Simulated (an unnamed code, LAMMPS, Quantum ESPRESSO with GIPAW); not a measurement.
# NMR parameters of a model of silicon aluminium oxynitride glass, Si5Al2Ca4O11N4, part 3 of 3

LAMMPS, the unnamed code and Quantum ESPRESSO with GIPAW; PBE.

So far. Step 3 (Electric field gradients): The largest coupling is 11.4 MHz, on Al7 (Al[4]).

## (5) GIPAW: job nmr

Level of this step: DFT, PBE, plane-wave PAW (pslibrary 1.0.0 recipes), scalar-relativistic, GIPAW shieldings (Quantum ESPRESSO with GIPAW).

Linear response to a magnetic field of long wavelength gives the induced current, and from it the shielding tensor of every atom at once.

Contents of nmr.in:

```
&inputgipaw
  job = 'nmr'
  prefix = 'x'
  tmp_dir = './tmp/'
  restart_mode = 'from_scratch'
  verbosity = 'low'
  q_gipaw = 0.01
  spline_ps = .true.
  conv_threshold = 1.0d-12
  use_nmr_macroscopic_shape = .false.
  pawproj(1) = .true.
  pawproj(2) = .true.
  pawproj(3) = .true.
  pawproj(4) = .true.
  pawproj(5) = .true.
/
```

On the command line:

```bash
> mpirun -np 4 gipaw.x -in nmr.in > nmr.out
```

Output:

```text
[banner, memory and clock lines left out]
[a note of our patched build left out]

     Parallelizing q-star over 1 images

     IMPORTANT: XC functional enforced from input :
     Exchange-correlation= PBE
                           (   1   4   3   4   0   0   0)
     Any further DFT definition will be discarded
     Please, verify this is what you really want

     Check: negative core charge=   -0.000004
[...]
projs nearly linearly dependent: l=0  n1,n2= 1, 2  s=  0.99170024
[...]
alpha_pv=     78.5081 eV

     spline_ps is .false., expect some extrapolation errors

     q-space interpolation up to    60.00 Rydberg

     GIPAW job: nmr
     NMR macroscopic correction: no
[...]
Computing the magnetic susceptibility     isolve=0    ethr=  0.1000E-11
     Starting from scratch
     k-point #    1 of     4      pool #  1
[...]
End of magnetic susceptibility calculation

     f-sum rule (1st term):
          -148.3411          0.0065          0.0083
             0.0072       -148.3259         -0.0039
             0.0103         -0.0034       -148.3406

     f-sum rule (2nd term):
            -3.4843         -0.0071         -0.0071
            -0.0071         -3.4913         -0.0008
            -0.0080         -0.0013         -3.4642

     f-sum rule (should be  -151.8616):
          -151.8255         -0.0006          0.0012
             0.0001       -151.8172         -0.0047
             0.0023         -0.0047       -151.8047

[... susceptibilities left out ...]
     Contributions to the NMR chemical shifts: -------------------------------

     Macroscopic shape contribution in ppm:                    0.00
             0.0000          0.0000          0.0000
             0.0000          0.0000          0.0000
             0.0000          0.0000          0.0000

     Core contribution in ppm:

     Atom  1  Si  pos: (  0.916570  0.026285  0.459856)  core sigma:         837.79
     Atom  2  Si  pos: (  0.265645  0.698939  0.794564)  core sigma:         837.79
     Atom  3  Si  pos: (  0.178269  0.316454  0.287742)  core sigma:         837.79
     Atom  4  Si  pos: (  0.321442  0.057875  0.561440)  core sigma:         837.79
     Atom  5  Si  pos: (  0.487582  0.452187  0.526952)  core sigma:         837.79
     Atom  6  Al  pos: (  0.847282  0.597676  0.270406)  core sigma:         766.76
     Atom  7  Al  pos: (  0.228562  0.724524  0.305272)  core sigma:         766.76
     Atom  8  Ca  pos: (  0.549027  0.950186  0.113288)  core sigma:        1265.05
     Atom  9  Ca  pos: (  0.061058  0.216568  0.834824)  core sigma:        1265.05
     Atom 10  Ca  pos: (  0.835571  0.693736  0.705624)  core sigma:        1265.05
     Atom 11  Ca  pos: (  0.489344  0.462771  0.058506)  core sigma:        1265.05
     Atom 12  O   pos: (  0.464800  0.584859  0.717214)  core sigma:         271.07
     Atom 13  O   pos: (  0.402176  0.887657  0.380995)  core sigma:         271.07
     Atom 14  O   pos: (  0.998889  0.413634  0.201966)  core sigma:         271.07
     Atom 15  O   pos: (  0.303202  0.722075  0.067014)  core sigma:         271.07
     Atom 16  O   pos: (  0.778795  0.095974  0.296705)  core sigma:         271.07
[...]
Atom 22  O   pos: (  0.695247  0.508708  0.455397)  core sigma:         271.07
     Atom 23  N   pos: (  0.989628  0.773095  0.387816)  core sigma:         235.78
     Atom 24  N   pos: (  0.323533  0.492261  0.365241)  core sigma:         235.78
     Atom 25  N   pos: (  0.123772  0.165947  0.464864)  core sigma:         235.78
     Atom 26  N   pos: (  0.261658  0.920933  0.730909)  core sigma:         235.78

     Bare contribution in ppm:

     Atom  1  Si  pos: (  0.916570  0.026285  0.459856)  bare sigma:         -28.71
[...]
Atom  2  Si  pos: (  0.265645  0.698939  0.794564)  bare sigma:         -27.72
[...]
Atom  2  Si  pos: (  0.265645  0.698939  0.794564)  Total sigma:         400.32
[...]
Si      2    anisotropy:    132.66    eta:    0.4685
[...]
Atom  3  Si  pos: (  0.178269  0.316454  0.287742)  Total sigma:         377.63
[...]
Si      3    anisotropy:    -39.05    eta:    0.5653
[...]
Atom  4  Si  pos: (  0.321442  0.057875  0.561440)  Total sigma:         387.92
[...]
Si      4    anisotropy:     74.51    eta:    0.3273
[...]
Atom  5  Si  pos: (  0.487582  0.452187  0.526952)  Total sigma:         398.88
[...]
Si      5    anisotropy:    -39.61    eta:    0.9737
[...]
Atom  6  Al  pos: (  0.847282  0.597676  0.270406)  Total sigma:         475.54
[...]
Al      6    anisotropy:     58.72    eta:    0.7149
[...]
Atom  7  Al  pos: (  0.228562  0.724524  0.305272)  Total sigma:         469.41
[...]
Al      7    anisotropy:     83.35    eta:    0.3094
[...]
Atom  8  Ca  pos: (  0.549027  0.950186  0.113288)  Total sigma:        1069.06
[...]
Ca      8    anisotropy:    -68.57    eta:    0.8273
[...]
Atom  9  Ca  pos: (  0.061058  0.216568  0.834824)  Total sigma:        1082.52
[...]
Ca      9    anisotropy:     69.17    eta:    0.8206
[...]
Atom 10  Ca  pos: (  0.835571  0.693736  0.705624)  Total sigma:        1029.00
[...]
Ca     10    anisotropy:    112.83    eta:    0.3274
[...]
Atom 11  Ca  pos: (  0.489344  0.462771  0.058506)  Total sigma:         997.33
[...]
Ca     11    anisotropy:    247.50    eta:    0.3286
[...]
Atom 12  O   pos: (  0.464800  0.584859  0.717214)  Total sigma:         140.37
[...]
O      12    anisotropy:     23.06    eta:    0.4967
[...]
Atom 13  O   pos: (  0.402176  0.887657  0.380995)  Total sigma:         132.96
[...]
O      13    anisotropy:     82.03    eta:    0.4683
[...]
Atom 14  O   pos: (  0.998889  0.413634  0.201966)  Total sigma:         156.20
[...]
O      14    anisotropy:    -23.54    eta:    0.3523
[...]
Atom 15  O   pos: (  0.303202  0.722075  0.067014)  Total sigma:         125.02
[...]
O      15    anisotropy:    -59.20    eta:    0.4308
[...]
Atom 16  O   pos: (  0.778795  0.095974  0.296705)  Total sigma:          63.49
[...]
O      16    anisotropy:    160.09    eta:    0.3816
[...]
Atom 17  O   pos: (  0.100708  0.550459  0.760680)  Total sigma:          72.54
[...]
O      17    anisotropy:     86.27    eta:    0.9266
[...]
Atom 18  O   pos: (  0.841774  0.029772  0.679425)  Total sigma:          43.86
[...]
O      18    anisotropy:   -136.46    eta:    0.6077
[...]
Atom 19  O   pos: (  0.296091  0.220371  0.116409)  Total sigma:          45.69
[...]
O      19    anisotropy:   -117.72    eta:    0.5276
[...]
Atom 20  O   pos: (  0.465098  0.237099  0.605693)  Total sigma:         160.73
[...]
O      20    anisotropy:     25.17    eta:    0.4135
[...]
Atom 21  O   pos: (  0.718561  0.664220  0.073852)  Total sigma:          33.03
[...]
O      21    anisotropy:   -103.11    eta:    0.8660
[...]
Atom 22  O   pos: (  0.695247  0.508708  0.455397)  Total sigma:         156.08
[...]
O      22    anisotropy:    -36.01    eta:    0.9011
[...]
Atom 23  N   pos: (  0.989628  0.773095  0.387816)  Total sigma:         150.07
[...]
N      23    anisotropy:     10.52    eta:    0.2858
[...]
Atom 24  N   pos: (  0.323533  0.492261  0.365241)  Total sigma:         141.95
[...]
N      24    anisotropy:    -22.58    eta:    0.4378
[...]
Atom 25  N   pos: (  0.123772  0.165947  0.464864)  Total sigma:         131.82
[...]
N      25    anisotropy:    -12.21    eta:    0.5427
[...]
Atom 26  N   pos: (  0.261658  0.920933  0.730909)  Total sigma:         124.99
[...]
N      26    anisotropy:     16.72    eta:    0.4037
[...]
```

This build of gipaw.x prints that it isn't audited and that its numbers are no references by themselves.

The f-sum rule, a check on cutoff and mesh, is missed by at most 0.057 electrons on its diagonal, or 0.002 an atom.

## (6) NMR parameters atom by atom

A spectrum shows classes of sites and no single atoms, so each atom is labelled by its neighbours.

The shieldings hold no macroscopic shape term. Neighbours count within bond cut-offs, each next neighbour once, also across a shared edge; Qn counts bridges to any network cation, and angles are those at anions between two network cations; modifiers count anions within a fixed reach (Li 2.6, Na and Ca 3.0, Sr 3.2, Ba 3.4, K 3.45 Å to O), and bonds to H stay out of an anion's mean; (×n) marks like atoms. Qn is a tetrahedron with n bridging anions; a number in brackets is a coordination number. C_Q is for 27Al, 17O, 14N and 43Ca.

| atom | surroundings | further | mean bond (Å) | bridge angle (°) | σ_iso (ppm) | span (ppm) | C_Q (MHz) | η_Q |
| --- | --- | --- | --- | --- | --- | --- | --- | --- |
| Si1 | SiN2O2 | next 2 Al, 2 Si (an anion bridges three) | 1.717 | - | 391.2 | 110.3 | - | - |
| Si2 | SiNO3 | next 1 Al, 2 Si | 1.678 | 137 | 400.3 | 153.4 | - | - |
| Si3 | SiN2O2 | next 2 Al, 3 Si (an anion bridges three) | 1.692 | 133 | 377.6 | 46.4 | - | - |
| Si4 | SiN2O2 | next 1 Al, 4 Si (an anion bridges three) | 1.694 | 127 | 387.9 | 82.6 | - | - |
| Si5 | SiNO3 | next 2 Al, 3 Si (an anion bridges three) | 1.670 | 137 | 398.9 | 52.5 | - | - |
| Al6 | Al[4] | NO3; next 1 Al, 3 Si (an anion bridges three) | 1.812 | 141 | 475.5 | 72.7 | -9.11 | 0.71 |
| Al7 | Al[4] | N2O2; next 1 Al, 5 Si (an anion bridges three) | 1.827 | 131 | 469.4 | 91.9 | -11.38 | 0.51 |
| Ca8 | Ca[5] | O5 | 2.373 | - | 1069 | 87 | 4.23 | 0.88 |
| Ca9 | Ca[6] | N2O4 | 2.529 | - | 1083 | 88 | 4.38 | 0.97 |
| Ca10 | Ca[6] | NO5 | 2.475 | - | 1029 | 125 | 2.35 | 0.86 |
| Ca11 | Ca[5] | NO4 | 2.343 | - | 997 | 275 | 8.25 | 0.24 |
| O12 | bridging Si-O-Si | near 2 Ca | 1.718 | 128 | 140.4 | 26.9 | -4.63 | 0.58 |
| O13 | bridging Al-O-Si | near 1 Ca | 1.726 | 112 | 133.0 | 94.8 | -3.24 | 0.89 |
| O14 | bridging Al-O-Si | near 1 Ca | 1.719 | 133 | 156.2 | 26.3 | -3.79 | 0.78 |
| O15 | bridging Al-O-Si | near 2 Ca | 1.736 | 150 | 125.0 | 67.7 | -3.74 | 0.38 |
| O16 | non-bridging Si-O | near 1 Ca | 1.624 | - | 63.5 | 180.4 | -3.76 | 0.35 |
| O17 | non-bridging Si-O | near 2 Ca | 1.623 | - | 72.5 | 112.9 | -3.77 | 0.47 |
| O18 | non-bridging Si-O | near 2 Ca | 1.677 | - | 43.9 | 164.1 | -3.71 | 0.34 |
| O19 | non-bridging Si-O | near 3 Ca | 1.656 | - | 45.7 | 138.4 | -2.73 | 0.68 |
| O20 | bridging Si-O-Si | - | 1.678 | 135 | 160.7 | 28.6 | -5.69 | 0.33 |
| O21 | non-bridging Al-O | near 3 Ca | 1.766 | - | 33.0 | 132.9 | -1.89 | 0.81 |
| O22 | bridging Al-O-Si | near 1 Ca | 1.743 | 149 | 156.1 | 46.8 | -4.44 | 0.47 |
| N23 | N on 3 (AlAlSi) | near 1 Ca | 1.810 | - | 150.1 | 11.5 | -1.21 | 0.86 |
| N24 | N on 3 (AlSiSi) | near 1 Ca | 1.766 | - | 142.0 | 25.9 | -1.40 | 0.85 |
| N25 | N on 3 (SiSiSi) | near 1 Ca | 1.769 | - | 131.8 | 14.4 | -1.78 | 0.18 |
| N26 | bridging Si-N-Si | near 1 Ca | 1.670 | 133 | 125.0 | 19.0 | 1.70 | 0.30 |

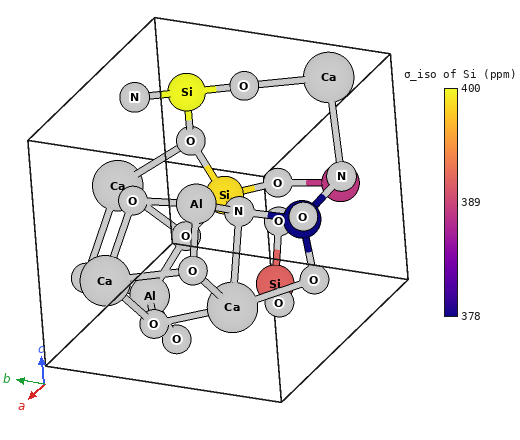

The Si atoms coloured by σ_iso. Some periodic images of atoms are drawn too.

Gathered by surroundings (P_Q = |C_Q| (1 + η²/3)^½):

| nucleus | surroundings | atoms | scale | mean (ppm) | range (ppm) | mean P_Q (MHz) |
| --- | --- | --- | --- | --- | --- | --- |
| 29Si | SiN2O2 | 3 | σ_iso | 385.6 | 377.6 to 391.2 | - |
| 29Si | SiNO3 | 2 | σ_iso | 399.6 | 398.9 to 400.3 | - |
| 27Al | Al[4] | 2 | σ_iso | 472.5 | 469.4 to 475.5 | 10.86 |
| 17O | non-bridging Al-O | 1 | σ_iso | 33.0 | - | 2.09 |
| 17O | non-bridging Si-O | 4 | σ_iso | 56.4 | 43.9 to 72.5 | 3.61 |
| 17O | bridging Al-O-Si | 4 | σ_iso | 142.6 | 125.0 to 156.2 | 4.06 |
| 17O | bridging Si-O-Si | 2 | σ_iso | 150.6 | 140.4 to 160.7 | 5.33 |
| 15N | bridging Si-N-Si | 1 | σ_iso | 125.0 | - | - |
| 15N | N on 3 (SiSiSi) | 1 | σ_iso | 131.8 | - | - |
| 15N | N on 3 (AlSiSi) | 1 | σ_iso | 142.0 | - | - |
| 15N | N on 3 (AlAlSi) | 1 | σ_iso | 150.1 | - | - |
| 43Ca | Ca[5] | 2 | σ_iso | 1033 | 997 to 1069 | 6.54 |
| 43Ca | Ca[6] | 2 | σ_iso | 1056 | 1029 to 1083 | 3.82 |

## (7) Results

```
non-bridging anions per network cation : 0.71
29Si, SiN2O2                           : 3 atoms, mean σ_iso 385.6 ppm
29Si, SiNO3                            : 2 atoms, mean σ_iso 399.6 ppm
27Al, Al with 4 neighbours             : 2 atoms, mean σ_iso 472.5 ppm, mean P_Q 10.86 MHz
17O, non-bridging Al-O                 : 1 atom, mean σ_iso 33.0 ppm, mean P_Q 2.09 MHz
17O, non-bridging Si-O                 : 4 atoms, mean σ_iso 56.4 ppm, mean P_Q 3.61 MHz
17O, bridging Al-O-Si                  : 4 atoms, mean σ_iso 142.6 ppm, mean P_Q 4.06 MHz
17O, bridging Si-O-Si                  : 2 atoms, mean σ_iso 150.6 ppm, mean P_Q 5.33 MHz
15N, bridging Si-N-Si                  : 1 atom, mean σ_iso 125.0 ppm
15N, N on 3 (SiSiSi)                   : 1 atom, mean σ_iso 131.8 ppm
15N, N on 3 (AlSiSi)                   : 1 atom, mean σ_iso 142.0 ppm
15N, N on 3 (AlAlSi)                   : 1 atom, mean σ_iso 150.1 ppm
43Ca, Ca with 5 neighbours             : 2 atoms, mean σ_iso 1033 ppm, mean P_Q 6.54 MHz
43Ca, Ca with 6 neighbours             : 2 atoms, mean σ_iso 1056 ppm, mean P_Q 3.82 MHz
```

The 26 atoms fall into 13 classes of surroundings; 29Si covers σ_iso 377.6 to 400.3 ppm over SiN2O2 and SiNO3. Non-bridging oxygens have smaller couplings than bridging ones (mean P_Q 3.3 against 4.5 MHz), as their bonds to the modifiers are more ionic. Al-O-Si bridges have a mean P_Q of 4.1 MHz and Si-O-Si bridges 5.3 MHz, the drop that parts them in ¹⁷O MQMAS. The cell grew by 0.3 % in volume. A cell this small, quenched at 100 K/ps, samples local units but gives no reliable shares of them. Strain and the lack of motion tend to raise the couplings of tetrahedral and modifier sites above measured ones. Non-bridging oxygen on aluminium is rare in real glasses unless modifiers are in large excess, and a fast quench makes more of it. In tests on four oxide crystals this set-up gave field gradients 4 to 9 % above those of a second PAW code at oxygen, and 6 % below at Al in corundum. Semilocal functionals place the empty d states of Ca too low, which deshields neighbouring O and F too much. The k mesh (2×2×2, shifted) is coarse and was not converged for this cell.

[Banner, clock, file and message-heading lines were taken out of the pw.x and gipaw.x logs.]

[Logs are printed without paths, hosts, clocks, repeated set-up lines and the standing remarks that a program may print on its own settings, such as how far it seeks lower states.]

[Hosts, paths, dates, database ids (printed as entryN), source tags and the programs' standing remarks are cut or masked in the printed files.]

[Where a shifted k mesh is named, it is that of the shielding runs; field gradients and relaxations by the unnamed code can have run on the unshifted mesh.]

[This study's Quantum ESPRESSO runs used a patched development version (8.0dev).]
